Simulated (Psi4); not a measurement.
# GaH2ClO (SMILES [OH][GaH][Cl]): MP2/def2-SVPD

What is the vertical singlet–triplet gap of GaH2ClO at MP2/def2-SVPD? 

Program for the calculation: Psi4 1.11.

5 further runs of the same task are left out: 4 that didn't finish, 1 set aside as unsound or not needed. Runs told in other sessions of the task aren't counted.

## 1. The structure to begin with

GaH2ClO: 5 atoms, total charge 0, spin state singlet. As SMILES, `[OH][GaH][Cl]`. The shape is that of a PBE0-D4/def2-TZVP optimisation. This is one conformer, not always the lowest.

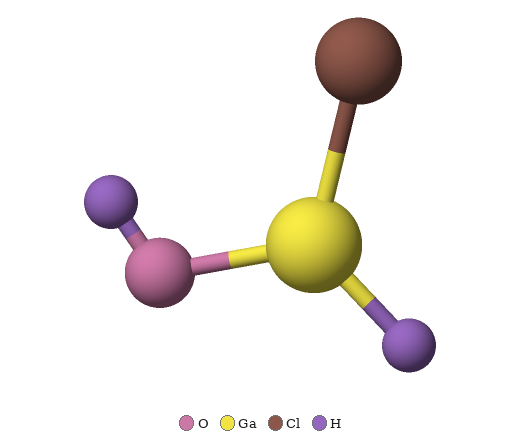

The structure, seen from a chosen angle (oxygen pink, gallium yellow, chlorine brown, hydrogen purple).

## 2. A single-point energy at MP2/def2-SVPD

Contents of clgah2o.py:

```python
import psi4

psi4.set_memory(2200000000)
psi4.set_num_threads(1)
psi4.set_output_file('psi4.out', False)

molecule = psi4.geometry("""
0 1
O     -2.17772039     0.97509868    -0.93900491
Ga     0.88817128     0.39325201     0.27627796
Cl     1.75272098    -3.50846552     0.95355580
H     -3.16018900    -0.53252482    -1.17597657
H      2.79150343     2.53336684     0.80672408
units bohr
symmetry c1
no_reorient
no_com
""")

options = {'basis': 'def2-SVPD', 'puream': True, 'e_convergence': 1e-09, 'd_convergence': 1e-08, 'scf_type': 'pk', 'num_frozen_docc': 15, 'mp2_type': 'conv'}
psi4.set_options(options)

energy_value, wavefunction = psi4.energy("mp2", return_wfn=True)
print(f'total energy {energy_value:.8f} hartree = {energy_value * 27.211386:.5f} eV')
```

Launch:

```bash
python clgah2o.py
```

psi4.out:

```text
Psi4 1.11 release

   => Loading Basis Set <=

    Name: DEF2-SVPD
    Role: ORBITAL
    Keyword: BASIS

         ---------------------------------------------------------
                                   SCF
                              RHF Reference
                        1 Threads,   2098 MiB Core
         ---------------------------------------------------------

  ==> Geometry <==

    Molecular point group: c1
    Full point group: C1

    Geometry (in Bohr), charge = 0, multiplicity = 1:

       Center              X                  Y                   Z               Mass
    ------------   -----------------  -----------------  -----------------  -----------------
         O           -2.177720390000     0.975098680000    -0.939004910000    15.994914619570
         GA           0.888171280000     0.393252010000     0.276277960000    68.925573500000
         CL           1.752720980000    -3.508465520000     0.953555800000    34.968852682000
         H           -3.160189000000    -0.532524820000    -1.175976570000     1.007825032230
         H            2.791503430000     2.533366840000     0.806724080000     1.007825032230

  Running in c1 symmetry.

  Rotational constants: A =      0.47246  B =      0.09341  C =      0.07800 [cm^-1]
  Rotational constants: A =  14164.00404  B =   2800.30544  C =   2338.37368 [MHz]
  Nuclear repulsion =  255.054728156434294

  Charge       = 0
  Multiplicity = 1
  Electrons    = 58
  Nalpha       = 29
  Nbeta        = 29

  ==> Algorithm <==

  SCF Algorithm Type is PK.
  DIIS enabled.
  MOM disabled.
  Fractional occupation disabled.
  Guess Type is SAD.
  Energy threshold   = 1.00e-09
  Density threshold  = 1.00e-08
  Integral threshold = 1.00e-12

  ==> Primary Basis <==

  Basis Set: DEF2-SVPD
    Blend: DEF2-SVPD
    Number of shells: 42
    Number of basis functions: 104
    Number of Cartesian functions: 112
    Spherical Harmonics?: true
    Max angular momentum: 2

  ==> Integral Setup <==

  Using in-core PK algorithm.
   Calculation information:
      Number of atoms:                   5
      Number of AO shells:              42
      Number of primitives:             80
      Number of atomic orbitals:       112
      Number of basis functions:       104

      Integral cutoff                 1.00e-12
      Number of threads:                 1

  Performing in-core PK
  Using 29817060 doubles for integral storage.
  We computed 382360 shell quartets total.
  Whereas there are 408156 unique shell quartets.

  ==> DiskJK: Disk-Based J/K Matrices <==

    J tasked:                  Yes
    K tasked:                  Yes
    wK tasked:                  No
    Memory [MiB]:             1573
    Schwarz Cutoff:          1E-12

  Minimum eigenvalue in the overlap matrix is 4.6229488883E-04.
  Reciprocal condition number of the overlap matrix is 7.1039377460E-05.
    Using symmetric orthogonalization.

  ==> Pre-Iterations <==

  SCF Guess: Superposition of Atomic Densities via on-the-fly atomic UHF (no occupation information).

   -------------------------
    Irrep   Nso     Nmo
   -------------------------
     A        104     104
   -------------------------
    Total     104     104
   -------------------------

  ==> Iterations <==

                        Total Energy        Delta E     RMS |[F,P]|

   @RHF iter SAD: -2453.90669173770220   -2.45391e+03   0.00000e+00
   @RHF iter   1: -2457.04814691841966   -3.14146e+00   2.20446e-02 ADIIS/DIIS
   @RHF iter   2: -2457.37114498182837   -3.22998e-01   2.33010e-02 ADIIS/DIIS
   @RHF iter   3: -2458.42003122646338   -1.04889e+00   9.74188e-04 ADIIS/DIIS
   @RHF iter   4: -2458.42474642258549   -4.71520e-03   3.00794e-04 ADIIS/DIIS
   @RHF iter   5: -2458.42519658854189   -4.50166e-04   9.11459e-05 DIIS
   @RHF iter   6: -2458.42525449712821   -5.79086e-05   2.15772e-05 DIIS
   @RHF iter   7: -2458.42525864076788   -4.14364e-06   5.90653e-06 DIIS
   @RHF iter   8: -2458.42525913022973   -4.89462e-07   1.50176e-06 DIIS
   @RHF iter   9: -2458.42525916707928   -3.68495e-08   2.99376e-07 DIIS
   @RHF iter  10: -2458.42525916838304   -1.30376e-09   6.54380e-08 DIIS
   @RHF iter  11: -2458.42525916845307   -7.00311e-11   1.73387e-08 DIIS
   @RHF iter  12: -2458.42525916845852   -5.45697e-12   5.70346e-09 DIIS
  Energy and wave function converged.

  ==> Post-Iterations <==

    Orbital Energies [Eh]
    ---------------------

    Doubly Occupied:

       1A   -378.834733     2A   -104.794945     3A    -48.201156
       4A    -42.544061     5A    -42.540797     6A    -42.539457
       7A    -20.560949     8A    -10.556177     9A     -8.030542
      10A     -8.028570    11A     -8.028360    12A     -6.444109
      13A     -4.543243    14A     -4.538666    15A     -4.535867
      16A     -1.323609    17A     -1.257545    18A     -1.253104
      19A     -1.248968    20A     -1.248378    21A     -1.223587
      22A     -1.072670    23A     -0.685838    24A     -0.593062
      25A     -0.525755    26A     -0.510566    27A     -0.486431
      28A     -0.468431    29A     -0.457181

    Virtual:

      30A      0.049668    31A      0.056930    32A      0.090806
      33A      0.101004    34A      0.124073    35A      0.126791
      36A      0.150831    37A      0.152105    38A      0.157476
      39A      0.176916    40A      0.180244    41A      0.210739
      42A      0.217334    43A      0.252700    44A      0.255035
      45A      0.260241    46A      0.272772    47A      0.314501
      48A      0.334263    49A      0.336629    50A      0.361204
      51A      0.367002    52A      0.386984    53A      0.400536
      54A      0.416622    55A      0.419189    56A      0.454579
      57A      0.468284    58A      0.481340    59A      0.490678
      60A      0.539222    61A      0.576232    62A      0.637357
      63A      0.648263    64A      0.661172    65A      0.668936
      66A      0.672355    67A      0.788470    68A      0.807517
      69A      0.809704    70A      0.840141    71A      0.865607
      72A      0.944461    73A      0.966419    74A      1.030904
      75A      1.149616    76A      1.241547    77A      1.250412
      78A      1.266763    79A      1.276774    80A      1.319567
      81A      1.369545    82A      1.389627    83A      1.423115
      84A      1.505933    85A      1.679481    86A      1.743275
      87A      1.933451    88A      1.945235    89A      2.004164
      90A      2.048347    91A      2.059190    92A      2.206443
      93A      2.249663    94A      2.446254    95A      2.496474
      96A      2.537093    97A      2.587864    98A      2.698284
      99A      2.837157   100A      3.207075   101A      3.339723
     102A      3.407613   103A      3.560285   104A      4.292793

    Final Occupation by Irrep:
              A
    DOCC [    29 ]
    NA   [    29 ]
    NB   [    29 ]

  @RHF Final Energy: -2458.42525916845852

   => Energetics <=

    Nuclear Repulsion Energy =            255.0547281564342939
    One-Electron Energy =               -3932.8064644124397091
    Two-Electron Energy =                1219.3264770875471186
    Total Energy =                      -2458.4252591684585241

Computation Completed

Properties will be evaluated at   0.000000,   0.000000,   0.000000 [a0]

Properties computed using the SCF density matrix

 Multipole Moments:

 ------------------------------------------------------------------------------------
     Multipole            Electronic (a.u.)      Nuclear  (a.u.)        Total (a.u.)
 ------------------------------------------------------------------------------------

 L = 1.  Multiply by 2.5417464519 to convert [e a0] to [Debye]
 Dipole X            :        -39.4353485           39.5391176            0.1037691
 Dipole Y            :         37.8501234          -37.6514701            0.1986533
 Dipole Z            :        -16.8719046           16.8937736            0.0218689
 Magnitude           :                                                    0.2251875

 ------------------------------------------------------------------------------------

	total time  =          5 seconds =       0.08 minutes
 MINTS: Wrapper to libmints.

   Calculation information:
      Number of threads:                 1
      Number of atoms:                   5
      Number of AO shells:              42
      Number of SO shells:              42
      Number of primitives:             80
      Number of atomic orbitals:       112
      Number of basis functions:       104

      Number of irreps:                  1
      Integral cutoff                 1.00e-12
      Number of functions per irrep: [ 104 ]

 OEINTS: Overlap, kinetic, potential, dipole, and quadrupole integrals
         stored in file 35.

      Computing two-electron integrals...done
      Computed 13887756 non-zero two-electron integrals.
        Stored in file 33.

  Module OCC Options:
  ----------------------------------------------------------------------------
  ACTIVE                        => (empty)
  BASIS_RELATIVISTIC            => (empty)
  BENCH                         => (empty)
  CACHELEVEL                    => (empty)
  CCL_ENERGY                    => (empty)
  CC_MAXITER                    => (empty)
  CC_TYPE                       => (empty)
  CEPA_OS_SCALE                 => (empty)
  CEPA_SOS_SCALE                => (empty)
  CEPA_SS_SCALE                 => (empty)
  CEPA_TYPE                     => (empty)
  CI_TYPE                       => (empty)
  CUBEPROP_BASIS_FUNCTIONS      => (empty)
  CUBEPROP_FILEPATH             => (empty)
  CUBEPROP_ISOCONTOUR_THRESHOLD => (empty)
  CUBEPROP_ORBITALS             => (empty)
  CUBEPROP_TASKS                => (empty)
  CUBIC_BASIS_TOLERANCE         => (empty)
  CUBIC_BLOCK_MAX_POINTS        => (empty)
  CUBIC_GRID_OVERAGE            => (empty)
  CUBIC_GRID_SPACING            => (empty)
  CUTOFF                        => (empty)
  DDX                           => (empty)
  DEBUG                         => (empty)
  DERTYPE                       => (empty)
  DF_BASIS_CC                   => (empty)
  DIE_IF_NOT_CONVERGED          => (empty)
  DIIS_MAX_VECS                 => (empty)
  DIIS_MIN_VECS                 => (empty)
  DKH_ORDER                     => (empty)
  DOCC                          => (empty)
  DO_DIIS                       => (empty)
  DO_LEVEL_SHIFT                => (empty)
  DO_SCS                        => (empty)
  DO_SOS                        => (empty)
  E3_SCALE                      => (empty)
  EA_POLES                      => (empty)
  EKT_EA                        => (empty)
  EKT_IP                        => (empty)
  EP_EA_POLES                   => (empty)
  EP_IP_POLES                   => (empty)
  EP_MAXITER                    => (empty)
  EXTERNAL_POTENTIAL_SYMMETRY   => (empty)
  E_CONVERGENCE                 => 1e-09           !
  FREEZE_CORE                   => (empty)
  FREEZE_CORE_POLICY            => (empty)
  FROZEN_DOCC                   => (empty)
  FROZEN_UOCC                   => (empty)
  INTEGRAL_PACKAGE              => (empty)
  IP_POLES                      => (empty)
  LEVEL_SHIFT                   => (empty)
  LITERAL_CFOUR                 => (empty)
  LS_THC_BASIS_TOLERANCE        => (empty)
  LS_THC_DF                     => (empty)
  LS_THC_PRUNING_SCHEME         => (empty)
  LS_THC_RADIAL_POINTS          => (empty)
  LS_THC_SPHERICAL_POINTS       => (empty)
  LS_THC_S_EPSILON              => (empty)
  LS_THC_WEIGHTS_TOLERANCE      => (empty)
  MAT_NUM_COLUMN_PRINT          => (empty)
  MAX_MOGRAD_CONVERGENCE        => (empty)
  MAX_RADIAL_MOMENT             => (empty)
  MBIS_D_CONVERGENCE            => (empty)
  MBIS_MAXITER                  => (empty)
  MBIS_PRUNING_SCHEME           => (empty)
  MBIS_RADIAL_POINTS            => (empty)
  MBIS_SPHERICAL_POINTS         => (empty)
  MOGRAD_DAMPING                => (empty)
  MOLDEN_WITH_VIRTUAL           => (empty)
  MO_MAXITER                    => (empty)
  MO_READ                       => (empty)
  MO_STEP_MAX                   => (empty)
  MO_WRITE                      => (empty)
  MP2_OS_SCALE                  => (empty)
  MP2_SOS_SCALE                 => (empty)
  MP2_SOS_SCALE2                => (empty)
  MP2_SS_SCALE                  => (empty)
  MP2_TYPE                      => CONV            !
  MP_TYPE                       => (empty)
  NAT_ORBS                      => (empty)
  NUM_FROZEN_DOCC               => 15              !
  NUM_FROZEN_UOCC               => (empty)
  NUM_GPUS                      => (empty)
  OCC_ORBS_PRINT                => (empty)
  OEPROP                        => (empty)
  OPT_METHOD                    => (empty)
  ORBITAL_OPTIMIZER_PACKAGE     => (empty)
  ORB_OPT                       => FALSE           !
  ORB_RESP_SOLVER               => (empty)
  ORTH_TYPE                     => (empty)
  OS_SCALE                      => (empty)
  PARENT_SYMMETRY               => (empty)
  PCG_BETA_TYPE                 => (empty)
  PCG_CONVERGENCE               => (empty)
  PCG_MAXITER                   => (empty)
  PCM                           => (empty)
  PE                            => (empty)
  PRINT                         => (empty)
  PRINT_NOONS                   => (empty)
  PROPERTIES                    => (empty)
  PROPERTIES_ORIGIN             => (empty)
  PUREAM                        => TRUE            !
  QC_MODULE                     => (empty)
  RAS1                          => (empty)
  RAS2                          => (empty)
  RAS3                          => (empty)
  RAS4                          => (empty)
  RELATIVISTIC                  => (empty)
  RELAXED                       => (empty)
  REMP_A                        => (empty)
  RESTRICTED_DOCC               => (empty)
  RESTRICTED_UOCC               => (empty)
  RMS_MOGRAD_CONVERGENCE        => (empty)
  R_CONVERGENCE                 => (empty)
  SCF_TYPE                      => PK              !
  SCREENING                     => (empty)
  SCS_TYPE                      => (empty)
  SOCC                          => (empty)
  SOS_TYPE                      => (empty)
  SPIN_SCALE_TYPE               => NONE            !
  SS_SCALE                      => (empty)
  SYMMETRIZE                    => (empty)
  TPDM_ABCD_TYPE                => (empty)
  WFN                           => (empty)
  WFN_TYPE                      => OMP2            !
  WRITER_FILE_LABEL             => (empty)
  ZORA_BASIS_TOLERANCE          => (empty)
  ZORA_NR_DEBUG                 => (empty)
  ZORA_PRUNING_SCHEME           => (empty)
  ZORA_RADIAL_POINTS            => (empty)
  ZORA_SPHERICAL_POINTS         => (empty)

 ==============================================================================
 ==============================================================================
 ==============================================================================

                             MP2

 ==============================================================================
 ==============================================================================
 ==============================================================================

	MO spaces per irreps...

	IRREP   FC    OCC   VIR  FV
	==============================
	   A    15    14    75    0
	==============================

	Memory is   2200 MB
	Cost of iabc is     88 MB
	Cost of abcd is    240 MB
	Switching to the incore algorithm for iabc..
	Switching to the incore algorithm for abcd..

	Computing MP2 energy using SCF MOs (Canonical MP2)...
	==============================================================================
	Nuclear Repulsion Energy (a.u.)    :   255.05472815643429
	SCF Energy (a.u.)                  : -2458.42525916845852
	REF Energy (a.u.)                  : -2458.42525916845852
	Alpha-Alpha Contribution (a.u.)    :    -0.08109931192731
	Alpha-Beta Contribution (a.u.)     :    -0.40012597691281
	Beta-Beta Contribution (a.u.)      :    -0.08109931192731
	Scaled_SS Correlation Energy (a.u.):    -0.05406620795154
	Scaled_OS Correlation Energy (a.u.):    -0.48015117229537
	SCS-MP2 Total Energy (a.u.)        : -2458.95947654870497
	SOS-MP2 Total Energy (a.u.)        : -2458.90541034075386
	SCSN-MP2 Total Energy (a.u.)       : -2458.71072874644278
	SCS-MP2-VDW Total Energy (a.u.)    : -2459.01851973083467
	SOS-PI-MP2 Total Energy (a.u.)     : -2458.98543553613627
	MP2 Correlation Energy (a.u.)      :    -0.56232460076743
	MP2 Total Energy (a.u.)            : -2458.98758376922615
	==============================================================================

	total time  =          2 seconds =       0.03 minutes
```

Standard output:

```text
total energy -2458.98758377 hartree = -66912.46031 eV
```

Wall time 12 s (1 thread of Intel Xeon Platinum 8259CL at 2.50GHz (Skylake/Cascade Lake), shared host); peak memory 0.67 GiB.

[end of part 1 of 2]
